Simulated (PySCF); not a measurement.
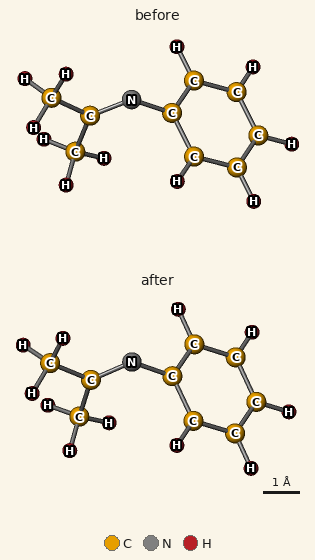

The structure of C9H11N before (top) and after (bottom) a relaxation, at one scale.

The picture is a ball-and-stick view, seen at a tilt.

The start comes from GFN2-xTB.

Theory: PySCF 2.14.0, density-fitted response routines, PBE0-D3(BJ)/def2-SVP geometry optimisation, gas phase. 

### Summarise the run.

The largest move after the best rigid fit is that of an H atom, 0.16 Å. By element the largest moves are H 0.16 Å, C 0.11 Å, N 0.11 Å. Some distances before and after: C–N 1.258 → 1.273 Å, C–N 1.380 → 1.394 Å, C–H 1.088 → 1.101 Å, C–C 1.381 → 1.393 Å. Among the angles between lasting bonds that change: C–N–C 127.1° → 122.8°. Over 4 geometry steps the energy falls by 7.03 kJ/mol. The largest force component goes from 0.85 to 0.017 eV/Å. The run took about 4 core-minutes on a shared host.
